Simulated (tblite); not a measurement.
**C$_{5}$H$_{3}$N$_{3}$S: molecular dynamics**

System: C$_{5}$H$_{3}$N$_{3}$S.
Method: GFN2-xTB Langevin dynamics, gas phase (tblite 0.8.0).

It belongs to a series of runs on one base structure; here: constitutional isomer.

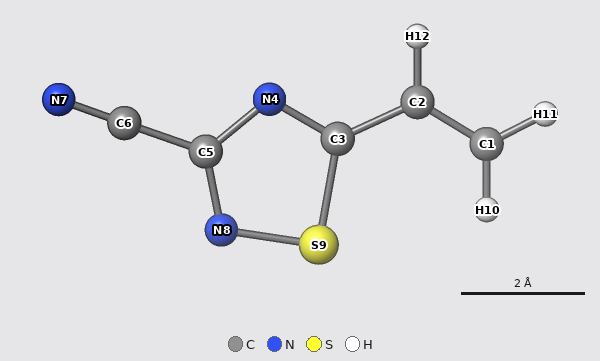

**Figure 1.** The input geometry (ball-and-stick view, seen on its broad side; atoms are numbered from 1 in the order of the input). Bond lengths as drawn: C–C 1.33 to 1.43 Å, C–H 1.08 Å, C–N 1.14 to 1.35 Å, C–S 1.77 Å and N–S 1.61 Å.

### Input
```
{"job": {"kind": "md", "xc": "GFN2-xTB", "basis": "xTB", "temperature": 300, "steps": 2000, "every": 50}, "charge": 0, "multiplicity": 1}
C      2.610091    -0.457298     0.379481
C      1.585684     0.389200     0.402343
C      0.223603     0.001865     0.172029
N     -0.790977     0.808600     0.188224
C     -1.927690     0.131170    -0.064343
C     -3.177939     0.793171    -0.101476
N     -4.184773     1.336190    -0.130909
N     -1.842545    -1.166227    -0.274825
S     -0.305578    -1.648204    -0.172569
H      2.473399    -1.508876     0.182851
H      3.616685    -0.123496     0.557447
H      1.721240     1.443217     0.600439
```

The first line tells a small driver script what to run in tblite; the rest is the geometry in Å.

Launched with:
```bash
OMP_NUM_THREADS=1 python <driver script> task.json out
```

### What the program printed
```
t/fs     T/K      E/eV
    0.0   261.5   -657.79210
   25.0   214.1   -657.51856
   50.0   154.2   -657.42725
   75.0   246.8   -657.53435
  100.0   290.2   -657.54891
  125.0   259.9   -657.52353
  150.0   245.2   -657.35880
  175.0   226.0   -657.42664
  200.0   268.6   -657.57506
  225.0   165.1   -657.41918
  250.0   164.9   -657.50130
  275.0   214.5   -657.49739
  300.0   218.0   -657.34310
  325.0   322.5   -657.44569
  350.0   307.2   -657.29926
  375.0   335.0   -657.36087
  400.0   403.6   -657.35811
  425.0   344.8   -657.28984
  450.0   334.1   -657.20095
  475.0   364.6   -657.37444
  500.0   341.2   -657.32341
  525.0   263.5   -657.28003
  550.0   286.7   -657.42177
  575.0   306.1   -657.37193
  600.0   260.3   -657.23791
  625.0   333.5   -657.28166
  650.0   525.9   -657.46301
  675.0   553.1   -657.41598
  700.0   372.3   -657.10679
  725.0   340.5   -657.27613
  750.0   350.0   -657.38310
  775.0   345.7   -657.45407
  800.0   209.8   -657.45078
  825.0   202.3   -657.52353
  850.0   336.4   -657.58254
  875.0   347.7   -657.35606
  900.0   329.0   -657.39503
  925.0   350.0   -657.26646
  950.0   358.2   -657.24940
  975.0   260.7   -657.14290
 1000.0   227.6   -657.05347
```

### Trajectory as extended XYZ (Å, eV, eV/Å), 18 of the 41 frames kept, from step=0 to step=40
```
12
Properties=species:S:1:pos:R:3:forces:R:3 step=0 time_fs=0.0 energy=-657.79210 temperature=261.5
C     2.6101   -0.4573    0.3795    0.0001   0.0014   0.0023
C     1.5857    0.3892    0.4023    0.0002   0.0003   0.0001
C     0.2236    0.0019    0.1720   -0.0019   0.0017   0.0056
N    -0.7910    0.8086    0.1882   -0.0035  -0.0004  -0.0055
C    -1.9277    0.1312   -0.0643   -0.0046  -0.0048   0.0060
C    -3.1779    0.7932   -0.1015   -0.0011   0.0031  -0.0036
N    -4.1848    1.3362   -0.1309   -0.0025   0.0017   0.0018
N    -1.8425   -1.1662   -0.2748   -0.0002  -0.0028  -0.0035
S    -0.3056   -1.6482   -0.1726    0.0039   0.0034   0.0002
H     2.4734   -1.5089    0.1829    0.0038   0.0037  -0.0012
H     3.6167   -0.1235    0.5574    0.0022  -0.0065  -0.0001
H     1.7212    1.4432    0.6004    0.0035  -0.0008  -0.0021
12
Properties=species:S:1:pos:R:3:forces:R:3 step=2 time_fs=50.0 energy=-657.42725 temperature=154.2
C     2.5544   -0.4812    0.4373    0.9151   0.8035  -0.4768
C     1.6286    0.4836    0.3062    0.1193  -0.6438  -0.5988
C     0.2171    0.0923    0.2336   -0.8862   1.6279   0.4586
N    -0.8615    0.8807    0.3773    1.7260  -0.2704  -0.5287
C    -1.9767    0.1913    0.1376    0.4270  -0.9266   0.1702
C    -3.2592    0.7283   -0.0590   -0.0724   0.6084   0.0655
N    -4.2492    1.2195   -0.3566   -0.1387  -0.0837   0.1037
N    -1.8408   -1.1163   -0.0669   -0.6568   0.1084  -0.3591
S    -0.3099   -1.5217   -0.1215    0.5883  -0.6063   0.1485
H     2.2419   -1.5013    0.4975   -0.0031  -0.3636   0.3044
H     3.6734   -0.3366    0.3825   -1.6060   0.1110   0.1674
H     1.9172    1.5095    0.0526   -0.4124  -0.3648   0.5450
12
Properties=species:S:1:pos:R:3:forces:R:3 step=5 time_fs=125.0 energy=-657.52353 temperature=259.9
C     2.4654   -0.0340    0.1726    1.0389  -1.0881  -0.4004
C     1.3489    0.6033    0.4376   -0.5101   1.6517   0.2237
C    -0.0046    0.2233    0.2361    0.9069  -1.4450   0.1596
N    -1.0450    0.9686    0.2409    0.3655  -0.2180  -0.1117
C    -2.1121    0.1821    0.0766   -1.1951   0.3354  -0.1476
C    -3.4359    0.6767    0.0160    0.2531   0.2541   0.0768
N    -4.4916    1.1130    0.0002   -0.3206   0.0540  -0.0469
N    -1.9422   -1.1031   -0.0251   -1.7020  -0.8318  -0.0499
S    -0.4527   -1.5593    0.1043    1.4215   0.9459  -0.0851
H     2.4727   -1.0275   -0.2943   -0.0761   0.4337   0.3378
H     3.4535    0.3729    0.3976   -0.5607  -0.0635  -0.1224
H     1.3528    1.6317    0.7949    0.3786  -0.0283   0.1662
12
Properties=species:S:1:pos:R:3:forces:R:3 step=7 time_fs=175.0 energy=-657.42664 temperature=226.0
C     2.3093    0.0191    0.0427   -0.7234   0.8287   0.7166
C     1.2215    0.6692    0.5354    2.4632  -0.0006  -0.7118
C    -0.0758    0.1960    0.3872    0.1198  -1.8388  -0.1838
N    -1.1369    0.8702    0.2621   -0.0692   0.3050   0.1188
C    -2.1727    0.0560    0.0934   -2.3181  -0.0003   0.2254
C    -3.4998    0.6244    0.0611    2.1140  -0.9064  -0.0075
N    -4.5016    1.1495    0.1136   -1.4209   0.6280  -0.0272
N    -2.0101   -1.2407    0.1207   -0.1808  -0.2520  -0.4475
S    -0.4634   -1.6594    0.2305    0.1867   1.6082   0.3414
H     2.2305   -0.9815   -0.3898    0.2149   0.5930   0.1997
H     3.2571    0.5572    0.1166   -0.2644  -0.6976  -0.1815
H     1.3378    1.6831    0.9197   -0.1219  -0.2672  -0.0426
12
Properties=species:S:1:pos:R:3:forces:R:3 step=9 time_fs=225.0 energy=-657.41918 temperature=165.1
C     2.3745   -0.0196    0.0392   -0.1994  -0.1393  -0.1278
C     1.2582    0.5334    0.4564   -2.0181   1.3369   1.4097
C    -0.1594    0.0362    0.5304    2.0555   0.5582  -0.7231
N    -1.2503    0.7495    0.5020    1.3548   0.6430  -0.0819
C    -2.3004   -0.0370    0.2816    0.0039  -0.4275   0.5628
C    -3.5479    0.5987    0.1626   -1.9274   0.6786  -0.5996
N    -4.5432    1.1559   -0.0382    1.4256  -0.7954   0.4244
N    -2.0999   -1.3361    0.2250    0.4831  -0.3706  -0.1788
S    -0.4802   -1.6375    0.3463   -1.2422  -0.6164  -0.0936
H     2.3740   -1.0047   -0.3306    0.0713  -0.9910  -0.4699
H     3.3139    0.4963   -0.0065   -0.0394   0.1626   0.2079
H     1.2933    1.5341    0.8963    0.0323  -0.0391  -0.3302
12
Properties=species:S:1:pos:R:3:forces:R:3 step=12 time_fs=300.0 energy=-657.34310 temperature=218.0
C     2.3273   -0.0991    0.2558   -2.2364   2.1914   0.9836
C     1.1921    0.6304    0.5584    1.7666  -0.2374  -0.7325
C    -0.1444    0.0684    0.4809    0.0434   0.7828   0.8760
N    -1.2640    0.7358    0.6142   -0.3971  -0.2067  -0.3752
C    -2.3375   -0.0747    0.4512   -0.5947  -0.1588  -1.0000
C    -3.6675    0.5290    0.2358    0.6120  -0.2544   0.2280
N    -4.6710    1.0541    0.0146    1.2580  -0.7199   0.3079
N    -2.0861   -1.3922    0.2215   -0.7116   2.0181   0.6713
S    -0.5120   -1.6182    0.3005    0.6823  -0.9813  -0.4313
H     2.1904   -1.1486    0.1499    0.5330  -0.4048  -0.3262
H     3.2708    0.4501    0.2295   -0.3669  -0.7804   0.0126
H     1.3257    1.7308    0.7450   -0.5887  -1.2484  -0.2142
12
Properties=species:S:1:pos:R:3:forces:R:3 step=14 time_fs=350.0 energy=-657.29926 temperature=307.2
C     2.1391   -0.0294    0.3849    1.5715  -0.4451  -0.1455
C     1.0926    0.6118    0.8181   -1.7361  -1.0762  -0.9094
C    -0.2313    0.0875    0.6309   -0.2114  -0.9263  -0.3704
N    -1.3263    0.7285    0.4100    0.2870   2.2171   1.0561
C    -2.3824   -0.0374    0.2528    0.0017  -2.0684  -0.6065
C    -3.6953    0.4608    0.1420   -1.7048   0.1430  -0.5695
N    -4.8057    0.7477   -0.0188    1.5895  -0.2338   0.3583
N    -2.1571   -1.3689    0.1463    1.0538   1.1011   0.6211
S    -0.5320   -1.6050    0.4076   -1.3197  -1.0132  -0.1784
H     2.0468   -1.0609    0.1295    0.2448  -0.4161  -0.2655
H     3.1095    0.4431    0.3176   -0.0859  -0.2224   0.1722
H     1.0441    1.6037    1.0039    0.3095   2.9404   0.8374
12
Properties=species:S:1:pos:R:3:forces:R:3 step=16 time_fs=400.0 energy=-657.35811 temperature=403.6
C     2.2677    0.0621    0.7387   -2.9788  -0.1989  -0.2285
C     1.0556    0.6255    0.9780    0.2605   0.2150   0.3103
C    -0.2232    0.0187    0.7056   -0.3843   1.0686  -0.1394
N    -1.3370    0.7124    0.5365    0.8643   1.0127   0.4337
C    -2.3375   -0.0657    0.2156   -0.3791  -2.2002  -0.9424
C    -3.6839    0.2594   -0.0549    1.5896   0.2525   0.6683
N    -4.7940    0.4738   -0.0917   -1.7936   0.3404  -0.3543
N    -2.0948   -1.3926    0.0700    0.7290   1.0014   0.7069
S    -0.5323   -1.6264    0.4682   -0.3268  -1.6734  -0.5427
H     2.2991   -0.9445    0.2722    0.3727   1.0121   0.5169
H     3.0676    0.6923    0.9578    1.3935   0.1026   0.0843
H     0.8826    1.6426    1.4175    0.6530  -0.9328  -0.5130
12
Properties=species:S:1:pos:R:3:forces:R:3 step=19 time_fs=475.0 energy=-657.37444 temperature=364.6
C     2.0845   -0.2515    1.5921   -0.0824   0.8506  -0.6235
C     1.1266    0.4772    0.9854    0.4185  -0.3935   0.8471
C    -0.1738   -0.0273    0.6663   -0.5474   0.6351  -0.4671
N    -1.3193    0.6146    0.5081    0.5749  -0.3356   0.6441
C    -2.3190   -0.2557    0.3217    1.7651  -1.4721  -0.1239
C    -3.6133    0.1978    0.0752    1.0592  -1.0652   0.0255
N    -4.6474    0.3057   -0.3735   -1.9559   0.6812  -0.4421
N    -1.9681   -1.5941    0.2064   -0.8983   2.4285   0.1260
S    -0.3847   -1.6882    0.3729    0.0378  -1.6240   0.1149
H     2.0218   -1.3140    1.7705   -0.1710   0.1400   0.0303
H     3.0243    0.2350    1.8598   -0.3947  -0.2966  -0.1127
H     1.2321    1.5298    0.8385    0.1942   0.4515  -0.0186
12
Properties=species:S:1:pos:R:3:forces:R:3 step=21 time_fs=525.0 energy=-657.28003 temperature=263.5
C     2.0219   -0.2776    1.7755   -0.1459  -1.8679   0.6650
C     1.1385    0.4492    1.1440   -0.9601   1.4230   0.0737
C    -0.0653   -0.1623    0.6887   -0.7154   0.1907  -0.0287
N    -1.1964    0.4483    0.5882   -0.5680   1.7169  -0.4184
C    -2.2319   -0.3165    0.1902    3.4528  -2.6305   0.2821
C    -3.5323    0.0410   -0.1048   -2.0477   0.6640   0.6707
N    -4.6550    0.3226   -0.1257    1.2825  -0.2928  -0.3504
N    -1.8149   -1.6169    0.0819   -1.7828   0.2287  -0.6325
S    -0.2721   -1.8660    0.3673   -0.3197   0.0157  -0.0590
H     1.8453   -1.3592    1.9415    0.2467   0.7029  -0.4118
H     2.8376    0.0977    2.2990    1.2195   0.6497   0.4225
H     1.1121    1.5559    1.1364    0.3381  -0.8003  -0.2131
12
Properties=species:S:1:pos:R:3:forces:R:3 step=24 time_fs=600.0 energy=-657.23791 temperature=260.3
C     2.1095   -0.1880    1.5942   -0.5965  -0.3572  -1.0845
C     0.9059    0.3645    1.3442    2.3112   0.5294   1.0214
C    -0.1661   -0.2477    0.6776   -1.3358   0.4672   0.6355
N    -1.3358    0.3343    0.5500    0.4045  -0.7977  -1.1105
C    -2.2152   -0.5500   -0.0040    1.5609   0.0837   0.7260
C    -3.4523    0.0533   -0.1653   -1.8705  -0.7756   0.7934
N    -4.5128    0.4005    0.1175    0.2523   0.3275  -0.6754
N    -1.8191   -1.8287   -0.1082   -1.5590   1.5594  -0.7656
S    -0.3049   -1.9242    0.2914    1.5511  -1.1222   0.1770
H     2.3536   -1.1474    1.1314    0.0371   0.2376   0.4576
H     2.8931    0.3453    2.1008   -0.1038  -0.1000   0.0567
H     0.8052    1.3655    1.7505   -0.6516  -0.0522  -0.2314
12
Properties=species:S:1:pos:R:3:forces:R:3 step=26 time_fs=650.0 energy=-657.46301 temperature=525.9
C     2.0627   -0.1571    1.5125    1.7730  -1.1944  -0.2011
C     0.8661    0.3379    1.3993   -1.8804   0.5472  -0.4382
C    -0.2334   -0.3022    0.6728    0.9154   0.4847   1.3045
N    -1.3771    0.2614    0.4673    0.4815   0.6865   0.8800
C    -2.2480   -0.6255    0.0077   -0.6602   0.0643  -1.4299
C    -3.5799   -0.1195   -0.1807    1.2537  -0.6508   0.1357
N    -4.5776    0.4289   -0.1713   -0.6900   0.1813  -0.1487
N    -1.7702   -1.8038   -0.3323   -0.7758  -0.8262   0.7096
S    -0.2711   -2.0058    0.2526   -0.1336   0.4348  -0.7483
H     2.4254   -1.1058    1.1048   -0.4711   0.3592  -0.0166
H     2.8218    0.3901    2.0164    0.3635   0.2471   0.4155
H     0.6424    1.2879    1.8973   -0.1759  -0.3337  -0.4625
12
Properties=species:S:1:pos:R:3:forces:R:3 step=28 time_fs=700.0 energy=-657.10679 temperature=372.3
C     2.1882   -0.1204    1.3860   -2.2720   1.0454   0.4777
C     0.8524    0.2215    1.5064    2.3120   1.2464  -0.8897
C    -0.2582   -0.4180    0.8923   -0.5622  -0.0647  -0.5021
N    -1.3627    0.2791    0.7096   -0.0140  -0.9296   0.2997
C    -2.2843   -0.5134    0.1409   -2.0418  -0.1311  -1.3386
C    -3.6397   -0.1118   -0.3654    3.1496   0.0747   1.5076
N    -4.5495    0.4068   -0.8018   -1.0056   0.1055  -0.3976
N    -1.9880   -1.7414   -0.1998    1.7545  -0.2959   0.1634
S    -0.3596   -2.0343    0.1534   -1.5401   0.7486   0.3981
H     2.4235   -1.0851    0.9873    0.2322  -0.2118  -0.0088
H     3.0146    0.5518    1.6730   -0.8377  -0.5884  -0.0741
H     0.5023    1.2653    1.7297    0.8250  -0.9989   0.3644
12
Properties=species:S:1:pos:R:3:forces:R:3 step=31 time_fs=775.0 energy=-657.45407 temperature=345.7
C     2.0428   -0.1992    1.1878    1.4016   0.1575   0.8871
C     0.8551    0.2468    1.5036   -1.7103   0.2785   0.9741
C    -0.3757   -0.2891    0.9509    0.9026   0.1770  -0.9525
N    -1.4300    0.3927    0.6162    0.9584   0.8765   1.2635
C    -2.2180   -0.3221   -0.1483   -1.1366  -1.1537  -0.8752
C    -3.4725    0.1127   -0.6638    0.0466   0.1078   0.2513
N    -4.5033    0.4116   -1.0592    0.0531   0.0430  -0.0414
N    -1.8693   -1.5501   -0.4637    1.4407  -0.6067   0.1920
S    -0.3489   -1.8736    0.1782   -1.8689   0.3846  -0.3415
H     2.1981   -1.0628    0.6060    0.0439  -0.5625  -0.8763
H     2.9529    0.2071    1.6307   -0.4111   0.0136  -0.1546
H     0.6647    1.0017    2.2599    0.2799   0.2846  -0.3266
12
Properties=species:S:1:pos:R:3:forces:R:3 step=33 time_fs=825.0 energy=-657.52353 temperature=202.3
C     2.0111   -0.2371    1.4649   -1.2615   0.2621  -0.2613
C     0.7390    0.2016    1.6235    1.5340  -0.8840  -0.8297
C    -0.3366   -0.3817    0.8347    0.1856   1.4056   0.1448
N    -1.3755    0.3435    0.5084   -0.6783  -0.9135   0.3306
C    -2.2564   -0.4187   -0.1694   -0.3897  -0.3431  -1.2437
C    -3.5147    0.1206   -0.6763    2.2944  -1.1045   1.1709
N    -4.5186    0.5181   -1.0206   -1.0761   0.4885  -0.4729
N    -1.8845   -1.6751   -0.5010   -0.3268   1.5729   0.3605
S    -0.4019   -1.9470    0.0693    0.0094  -0.3265   0.3547
H     2.2232   -1.0283    0.7415    0.0838   0.2577   0.5255
H     2.8207    0.2543    1.9733    0.0661  -0.1946  -0.0219
H     0.5695    1.0777    2.2327   -0.4410  -0.2206  -0.0573
12
Properties=species:S:1:pos:R:3:forces:R:3 step=35 time_fs=875.0 energy=-657.35606 temperature=347.7
C     1.8210   -0.5422    2.0015    0.4080  -0.9069  -0.2735
C     0.8082    0.1654    1.5285   -1.3465  -0.0629   0.8138
C    -0.2605   -0.3189    0.6900   -1.4259  -0.3150  -0.5027
N    -1.4101    0.2857    0.5131    0.4540   0.7154   0.7275
C    -2.3317   -0.4361   -0.1522    1.0367  -0.1091  -0.8488
C    -3.5862    0.0591   -0.5873   -2.7548   2.3177   0.1029
N    -4.5877    0.6398   -0.8040    3.0958  -2.0622   0.4714
N    -1.8931   -1.5965   -0.6059   -0.7049  -0.6353   0.0776
S    -0.4353   -1.9449   -0.0863    0.9176   0.3051   0.1145
H     2.0552   -1.5455    1.6231    0.0493   0.6000   0.1334
H     2.4302   -0.1410    2.7948    0.1054  -0.1194  -0.1667
H     0.5137    1.0360    2.1151    0.1654   0.2726  -0.6493
12
Properties=species:S:1:pos:R:3:forces:R:3 step=38 time_fs=950.0 energy=-657.24940 temperature=358.2
C     1.2476   -1.0402    2.4883    0.2505   0.1785  -0.9235
C     0.9023   -0.1174    1.6045   -0.4032   1.1277   0.0574
C    -0.1871   -0.3064    0.6727   -0.1581  -1.2108   0.8962
N    -1.3402    0.2696    0.5930    1.6527   1.1555   0.4546
C    -2.0731   -0.3680   -0.2931   -3.3005   1.3232  -0.3618
C    -3.4365    0.0763   -0.5106   -0.0961   0.5445   0.3099
N    -4.5027    0.5137   -0.5149    0.9864  -0.5544  -0.1788
N    -1.6497   -1.4389   -0.8389   -0.4059  -2.0031  -1.0878
S    -0.2561   -1.8684   -0.2293    1.3556   0.4466  -0.0130
H     0.8305   -2.0225    2.4792   -0.1067  -0.2655   0.1588
H     2.1001   -0.8155    3.0648    0.4712  -0.1597   0.9071
H     1.3341    0.8956    1.6732   -0.2460  -0.5826  -0.2190
12
Properties=species:S:1:pos:R:3:forces:R:3 step=40 time_fs=1000.0 energy=-657.05347 temperature=227.6
C     1.1276   -1.2450    2.7490    0.4678   1.5160   0.1114
C     0.8340   -0.3266    1.8260    0.0435   0.0980  -0.9602
C    -0.1014   -0.4756    0.6339   -0.5873   0.0639   1.8584
N    -1.2311    0.2242    0.5001    2.1720  -1.4129   0.1381
C    -2.0055   -0.4084   -0.3950   -1.5599   0.7376  -0.5685
C    -3.3818    0.0880   -0.5241    1.0294  -0.2655   0.9684
N    -4.4195    0.4757   -0.2192    0.4090  -0.1868  -0.6618
N    -1.5847   -1.4892   -0.9938    0.3155  -0.4723   0.1838
S    -0.1276   -1.9509   -0.3992   -0.5222   1.4032   0.2754
H     0.7309   -2.2128    2.7608   -0.4730  -1.0318   0.0381
H     1.7737   -0.9442    3.6058   -0.5736  -0.4385  -0.9268
H     1.3927    0.6075    1.9538   -0.7213  -0.0109  -0.4564
```

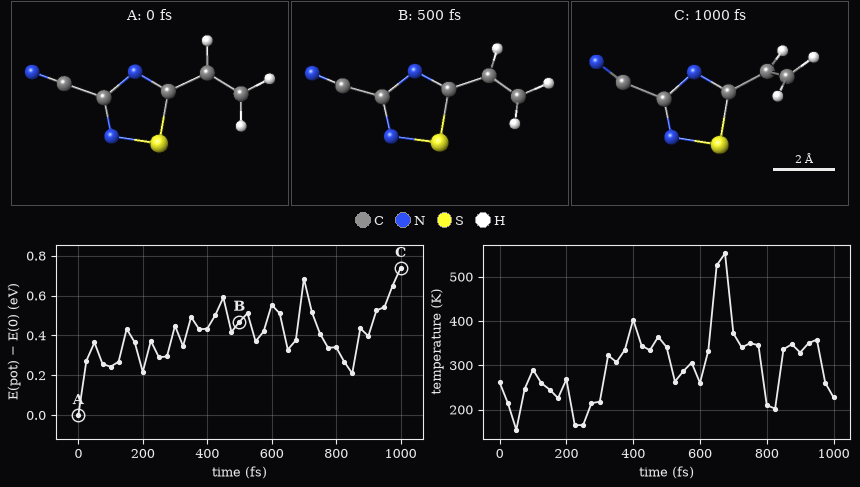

**Figure 2.** Frames of the molecular dynamics (ball-and-stick, seen on its broad side) above the curves, on which the letters mark them. The trajectory kept here has 41 frames over 1000 fs. The temperature starts at 262 K, ranges from 154 to 553 K and averages 329 K over the second half. The potential energy ends 0.739 eV above its first value. After an unweighted best fit of the last frame on the first, the root-mean-square displacement is 0.70 Å, and H10 has moved furthest (1.15 Å).

### Results in brief

| quantity | value |
| --- | --- |
| outcome | finished |
| mean temperature over the second half | 329 K |
| trajectory | 41 frames kept, 1000 fs |
| hardware | 1 CPU thread, shared host |
| wall time | 40 s |
| peak memory | 0.18 GiB |

Hardware: one thread of Intel Xeon at 2.5 GHz. The machine was shared with other jobs.
